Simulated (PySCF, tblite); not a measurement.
# C₂H₁₁GeNSi: geometry, infrared bands and NMR shifts

Wanted: the infrared bands and NMR shifts of C₂H₁₁GeNSi (`[CH3][GeH2][CH2][SiH2]N`), by calculation.

Programs: tblite 0.8.0 and PySCF 2.14.0, with density-fitted response routines of our own. Each step states its level of theory. These are calculated values for one molecule in the gas phase, unless marked as measured. Atoms count from 0, in the outputs and in this text.

### Step 1. Starting geometry

16 atoms, charge 0, multiplicity 1; geometry from: force field or distance geometry start.

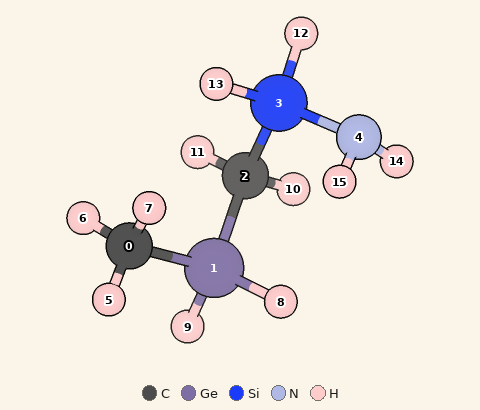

The starting geometry (carbon dark grey, germanium purple, silicon blue, nitrogen light blue, hydrogen pink), atoms numbered; sticks join atoms by distance.

### Step 2. Optimising the geometry with GFN2-xTB

What the job is given:

```
{"job": {"kind": "relax", "xc": "GFN2-xTB", "basis": "xTB"}, "charge": 0, "multiplicity": 1}
C      2.149900     0.038700     0.691300
Ge     0.872600     1.065400    -0.388300
C     -0.354100    -0.141900    -1.277300
Si    -1.335700    -1.130100    -0.041600
N     -2.306400    -0.057000     1.018800
H      2.892800     0.728400     1.120200
H      2.646400    -0.707100     0.047400
H      1.608200    -0.468400     1.517600
H      0.103600     2.042600     0.530500
H      1.653600     1.867700    -1.441600
H     -1.068000     0.456200    -1.900600
H      0.203400    -0.831000    -1.934300
H     -2.242400    -2.045700    -0.743800
H     -0.413800    -1.934200     0.793200
H     -2.781300     0.639600     0.383800
H     -1.636300     0.485900     1.613000
```

On the command line:

```console
$ OMP_NUM_THREADS=1 python probes_run.py task.json out
```

The driver reads the jobs from task.json and runs them one after another.

Output:

```text
step      E/eV     max force
  0    -447.58738    1.799
  1    -447.73224    1.023
  2    -447.78096    0.392
  3    -447.79784    0.496
  4    -447.81921    0.294
  5    -447.82715    0.289
  6    -447.83643    0.266
  7    -447.84371    0.289
  8    -447.85125    0.235
  9    -447.85674    0.207
 10    -447.86038    0.168
 11    -447.86310    0.133
 12    -447.86569    0.140
 13    -447.86817    0.134
 14    -447.87040    0.130
 15    -447.87219    0.113
 16    -447.87403    0.124
 17    -447.87649    0.140
 18    -447.87956    0.214
 19    -447.88268    0.211
 20    -447.88531    0.138
 21    -447.88737    0.153
 22    -447.88898    0.106
 23    -447.89038    0.094
 24    -447.89179    0.105
 25    -447.89336    0.158
 26    -447.89498    0.157
 27    -447.89618    0.090
 28    -447.89692    0.055
 29    -447.89754    0.065
 30    -447.89822    0.097
 31    -447.89889    0.089
 32    -447.89939    0.045
 33    -447.89974    0.038
 34    -447.90010    0.053
 35    -447.90057    0.079
 36    -447.90108    0.077
 37    -447.90150    0.050
 38    -447.90182    0.043
 39    -447.90213    0.051
 40    -447.90251    0.052
 41    -447.90289    0.064
 42    -447.90316    0.031
 43    -447.90330    0.025
 44    -447.90340    0.026
 45    -447.90354    0.034
 46    -447.90369    0.034
 47    -447.90383    0.021
 48    -447.90392    0.022
 49    -447.90400    0.021
 50    -447.90409    0.030
 51    -447.90418    0.029
 52    -447.90426    0.019
 53    -447.90431    0.020
 54    -447.90435    0.018
 55    -447.90440    0.019
 56    -447.90447    0.020
 57    -447.90453    0.014
 58    -447.90457    0.011
 59    -447.90459    0.011
 60    -447.90462    0.016
 61    -447.90467    0.018
 62    -447.90473    0.014
 63    -447.90476    0.012
 64    -447.90479    0.011
 65    -447.90482    0.016
 66    -447.90486    0.019
 67    -447.90492    0.020
 68    -447.90497    0.017
 69    -447.90500    0.011
 70    -447.90502    0.011
 71    -447.90504    0.012
 72    -447.90507    0.014
 73    -447.90510    0.013
 74    -447.90511    0.009
```

Relaxation path: (not every step is listed)

| step | energy from step 0 (eV) | largest force (eV/Å) |
| --- | --- | --- |
| 0 | 0.0000 | 1.7995 |
| 1 | -0.1449 | 1.0230 |
| 2 | -0.1936 | 0.3918 |
| 3 | -0.2105 | 0.4965 |
| 4 | -0.2318 | 0.2943 |
| 5 | -0.2398 | 0.2887 |
| 6 | -0.2491 | 0.2664 |
| 7 | -0.2563 | 0.2889 |
| 8 | -0.2639 | 0.2351 |
| 14 | -0.2830 | 0.1304 |
| 20 | -0.2979 | 0.1381 |
| 26 | -0.3076 | 0.1569 |
| 32 | -0.3120 | 0.0452 |
| 38 | -0.3144 | 0.0426 |
| 44 | -0.3160 | 0.0264 |
| 50 | -0.3167 | 0.0301 |
| 56 | -0.3171 | 0.0196 |
| 62 | -0.3173 | 0.0145 |
| 68 | -0.3176 | 0.0173 |
| 69 | -0.3176 | 0.0115 |
| 70 | -0.3176 | 0.0108 |
| 71 | -0.3177 | 0.0115 |
| 72 | -0.3177 | 0.0136 |
| 73 | -0.3177 | 0.0132 |
| 74 | -0.3177 | 0.0090 |

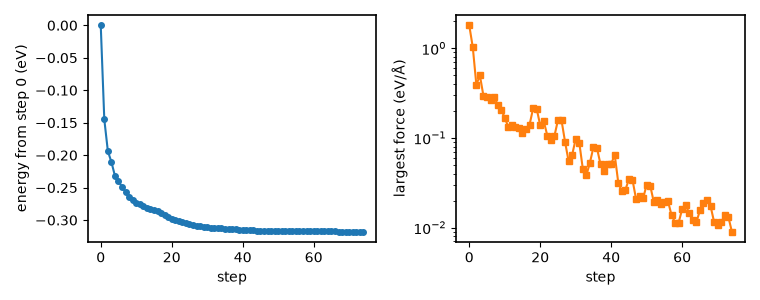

Energy and force, step by step.

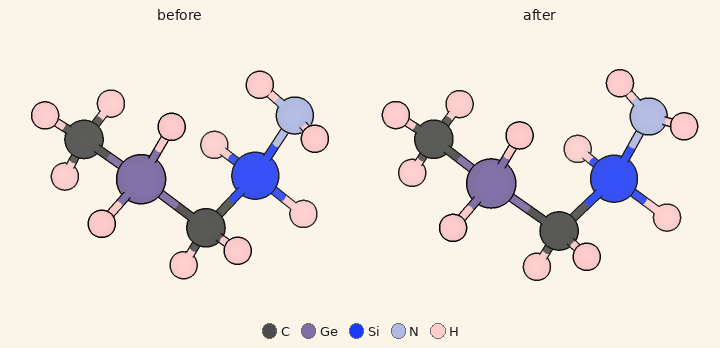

The geometry before (left) and after (right).

Close pairs (by a distance rule), those that changed most:

| bond | before (Å) | after (Å) | change (Å) |
| --- | --- | --- | --- |
| Si3–N4 | 1.794 | 1.724 | -0.070 |
| N4–H14 | 1.055 | 1.007 | -0.048 |
| C2–Si3 | 1.862 | 1.908 | +0.046 |
| N4–H15 | 1.047 | 1.008 | -0.039 |
| Ge1–C2 | 1.937 | 1.971 | +0.034 |
| Ge1–H8 | 1.546 | 1.513 | -0.033 |
| C2–H10 | 1.121 | 1.090 | -0.031 |
| C0–H7 | 1.111 | 1.087 | -0.024 |

The final coordinates are the input of the step that follows.

### Step 3. Vibrational analysis with GFN2-xTB

What the job is given:

```
{"job": {"kind": "ir", "xc": "GFN2-xTB", "basis": "xTB"}, "charge": 0, "multiplicity": 1}
C      2.239995     0.106056     0.716541
Ge     0.965001     1.052771    -0.444677
C     -0.325554    -0.158240    -1.312059
Si    -1.427522    -1.114678    -0.083008
N     -2.289639    -0.131593     1.040320
H      2.962306     0.793242     1.149058
H      2.786474    -0.643818     0.150139
H      1.722270    -0.397615     1.528772
H      0.239797     2.100632     0.370839
H      1.723533     1.840343    -1.492128
H     -0.949422     0.425114    -1.989172
H      0.229158    -0.861436    -1.932540
H     -2.454410    -1.839130    -0.836328
H     -0.594533    -1.997055     0.738513
H     -3.079816     0.396528     0.706125
H     -1.755235     0.437822     1.678194
```

Output:

```text
mode    cm-1     km/mol
  1      32.0      0.42
  2      70.9      2.18
  3     103.0      3.72
  4     130.2      0.47
  5     142.4     15.80
  6     175.2      3.84
  7     220.3      3.83
  8     391.3     48.64
  9     452.2     33.57
 10     536.0     59.34
 11     540.5    168.81
 12     574.1      1.24
 13     593.7     44.42
 14     615.9     78.72
 15     639.7     20.35
 16     698.6    173.18
 17     743.1    238.11
 18     745.1     90.35
 19     763.3    425.34
 20     809.0    170.65
 21     819.4    103.69
 22     826.7     77.75
 23     862.8    151.99
 24     905.0    226.50
 25    1002.7      6.75
 26    1103.7     80.03
 27    1332.9      5.79
 28    1442.5      0.56
 29    1466.3      0.11
 30    1467.7      0.04
 31    1524.4     44.60
 32    1882.2    372.23
 33    1942.8    593.35
 34    2229.1    336.65
 35    2235.3    353.59
 36    2964.2     50.55
 37    2974.9     26.25
 38    3014.0     36.92
 39    3016.0     34.35
 40    3019.0     16.06
 41    3462.7      4.63
 42    3497.0      0.95
```

Which atoms move in the most intense modes:

| cm⁻¹ | km/mol | atoms |
| --- | --- | --- |
| 699 | 173.2 | H12 21 %, C2 21 %, H8 11 %, H11 11 % |
| 743 | 238.1 | H13 33 %, H12 21 %, C2 15 % |
| 763 | 425.3 | H12 42 %, H13 40 % |
| 905 | 226.5 | N4 43 %, Si3 38 % |
| 1882 | 372.2 | H9 57 %, H8 42 % |
| 1943 | 593.4 | H8 57 %, H9 42 % |
| 2229 | 336.6 | H13 96 % |
| 2235 | 353.6 | H12 96 % |

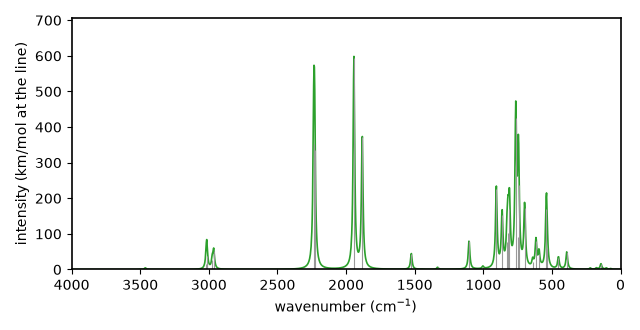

The infrared spectrum from these modes, unscaled. Lines are broadened to a width of 14 cm⁻¹ (Lorentzian).

### Step 4. NMR shieldings: PBE0/pcSseg-1

The job, as its differences from that of step 3:

```diff
@@ -1,2 +1,2 @@
-{"job": {"kind": "ir", "xc": "GFN2-xTB", "basis": "xTB"}, "charge": 0, "multiplicity": 1}
+{"job": {"kind": "nmr", "xc": "PBE0", "basis": "pcSseg-1"}, "charge": 0, "multiplicity": 1}
 C      2.239995     0.106056     0.716541
```

With the program's defaults for keys left out, this is: GIAO PBE0/pcSseg-1 NMR shielding, non-relativistic, gas phase.

Output:

```text
coarse grid: 56504 points
cycle   1  E = -2503.2051196008  dE = -5.610e-01  |g| = 9.931e-01  |ddm| = 3.521e+00
cycle   2  E = -2503.1503102322  dE =  5.481e-02  |g| = 1.070e+00  |ddm| = 1.170e+00
cycle   3  E = -2503.3097376575  dE = -1.594e-01  |g| = 9.646e-02  |ddm| = 7.444e-01
cycle   4  E = -2503.3114877386  dE = -1.750e-03  |g| = 3.698e-02  |ddm| = 9.641e-02
cycle   5  E = -2503.3117195711  dE = -2.318e-04  |g| = 6.268e-03  |ddm| = 2.802e-02
cycle   6  E = -2503.3117280782  dE = -8.507e-06  |g| = 1.496e-03  |ddm| = 6.985e-03
final grid: 117464 points
cycle   7  E = -2503.3117822064  dE =  3.528e-07  |g| = 1.938e-03  |ddm| = 3.711e-03
cycle   8  E = -2503.3117812702  dE =  9.363e-07  |g| = 2.699e-03  |ddm| = 4.356e-03
cycle   9  E = -2503.3117832070  dE = -1.937e-06  |g| = 1.776e-04  |ddm| = 2.525e-03
cycle  10  E = -2503.3117832129  dE = -5.827e-09  |g| = 2.625e-05  |ddm| = 1.502e-04
cycle  11  E = -2503.3117832130  dE = -1.460e-10  |g| = 3.174e-06  |ddm| = 2.247e-05
converged SCF energy = -2503.3117832130

GIAO shielding tensors (ppm)
atom      isotropic    diamagn.    paramagn.     s11        s22        s33       span
  0 C      193.991     251.471     -57.480    189.427    193.943    198.604      9.177
  1 Ge    1483.240    2756.993   -1273.754   1375.954   1475.309   1598.455    222.501
  2 C      185.554     258.214     -72.660    179.174    184.671    192.817     13.643
  3 Si     382.916     879.668    -496.752    325.747    398.304    424.698     98.950
  4 N      257.008     319.583     -62.574    233.431    257.009    280.585     47.154
  5 H       31.473      29.125       2.348     26.049     27.728     40.642     14.593
  6 H       31.524      30.531       0.993     26.332     28.585     39.654     13.322
  7 H       31.229      32.268      -1.040     25.340     29.776     38.570     13.230
  8 H       27.733      31.431      -3.698     21.379     23.381     38.439     17.059
  9 H       27.605      29.952      -2.347     20.639     22.487     39.689     19.050
 10 H       31.687      32.414      -0.727     26.426     28.997     39.637     13.212
 11 H       32.016      32.623      -0.607     26.455     29.571     40.023     13.568
 12 H       26.765      28.806      -2.041     22.326     25.352     32.616     10.290
 13 H       26.933      30.509      -3.577     23.061     26.014     31.722      8.661
 14 H       31.595      30.742       0.853     24.920     26.697     43.169     18.249
 15 H       31.526      33.427      -1.901     23.592     29.565     41.421     17.829
```

Wall time 72 s (1 thread of Intel Xeon at 2.50GHz, shared host); peak memory 0.74 GiB.

Shifts follow as δ = σ(reference) − σ, with reference shieldings (ppm) from runs at the same level and on the same kind of geometry: ¹H TMS 31.72, ¹³C TMS 186.9, ²⁹Si TMS 349.2, ¹⁵N NH3 267.7, ⁷³Ge GeMe4 1331. The references are single molecules in the gas phase, so shifts against H2O, NH3, PH3, H3PO4 or CFCl3 are not on the usual liquid scales and can be off by tens of ppm. Atoms listed in one row are averaged.

| atoms | environment | σ (ppm) | δ (ppm) |
| --- | --- | --- | --- |
| C2 | sp3 CH2 bonded to Ge and Si | 185.6 | 1.4 |
| C0 | methyl carbon bonded to Ge | 194.0 | -7.1 |
| H12, H13 | hydrogen on a silicon bonded to C, N | 26.85 | 4.87 |
| H8, H9 | hydrogen on a germanium bonded to 2 C | 27.67 | 4.05 |
| H5, H6, H7 | hydrogen on a methyl carbon bonded to Ge | 31.41 | 0.31 |
| H14, H15 | hydrogen on a nitrogen bonded to Si | 31.56 | 0.16 |
| H10, H11 | hydrogen on an sp3 CH2 bonded to Ge and Si | 31.85 | -0.13 |
| Ge1 | germanium bonded to 2 C, 2 H | 1483 | -152 |
| Si3 | silicon bonded to C, N, 2 H | 382.9 | -33.8 |
| N4 | nitrogen bonded to Si, 2 H | 257.0 | 10.7 |

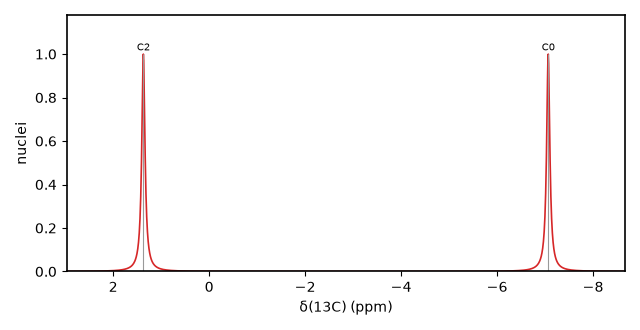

¹³C lines at the computed shifts, without couplings. Lines are broadened to a width of 0.08 ppm (Lorentzian).

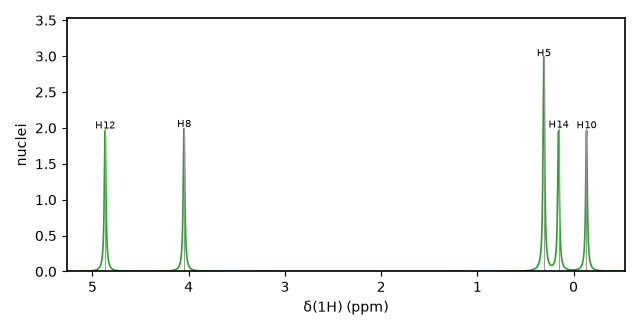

¹H lines at the computed shifts, without couplings. Lines are broadened to a width of 0.02 ppm (Lorentzian).

The run also stored atomic charges by several schemes (e):

| atoms | Mulliken | IAO | Hirshfeld | ESP fit |
| --- | --- | --- | --- | --- |
| C0 | -0.55 | -0.68 | -0.21 | -0.68 |
| Ge1 | 0.34 | 0.64 | 0.34 | 0.74 |
| C2 | -0.80 | -0.82 | -0.25 | -0.82 |
| Si3 | 0.76 | 0.90 | 0.36 | 0.84 |
| N4 | -0.64 | -0.84 | -0.32 | -1.09 |

IAO charges:

C0 -0.68; Ge1 0.64; C2 -0.82; Si3 0.90; N4 -0.84; H5 0.16; H6 0.15; H7 0.15; H8 -0.11; H9 -0.10; H10 0.16; H11 0.16; H12 -0.14; H13 -0.15; H14 0.26; H15 0.26

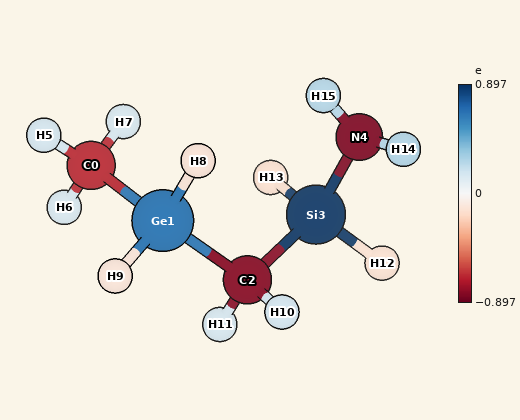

IAO charges, as colours on the atoms.

Mayer bond orders: C0–Ge1 1.00, Ge1–C2 0.96, C2–Si3 0.85, Si3–N4 1.05.

### Step 5. Results

```
                                                              quantity                              value
                             strongest single infrared mode (GFN2-xTB)              1943 cm⁻¹, 593 km/mol
                                          zero-point energy (GFN2-xTB)                      74.3 kcal/mol
                                ¹³C shifts against TMS (PBE0/pcSseg-1)                      1.4, -7.1 ppm
¹H shifts against TMS (PBE0/pcSseg-1, means over atoms taken as alike)  4.87, 4.05, 0.31, 0.16, -0.13 ppm
                             ⁷³Ge shifts against GeMe4 (PBE0/pcSseg-1)                           -152 ppm
                               ²⁹Si shifts against TMS (PBE0/pcSseg-1)                          -33.8 ppm
                                ¹⁵N shifts against NH3 (PBE0/pcSseg-1)                           10.7 ppm
```

In words: Relaxing lowered the energy by 0.318 eV in 74 steps; the close pair that moved most is Si3–N4, from 1.794 to 1.724 Å. All 42 modes are real, so the xTB geometry is a minimum. The strongest single mode, at 1943 cm⁻¹, moves mainly H8 and H9. Unscaled tight-binding wavenumbers are off by several per cent, some by more. Its intensities can rank the bands wrongly. At PBE0/pcSseg-1: Shielding is most anisotropic at Ge1 (span 223 ppm, paramagnetic term -1274 ppm). Spin-orbit coupling is left out, which matters for shieldings and couplings at and beside the heavy atoms.
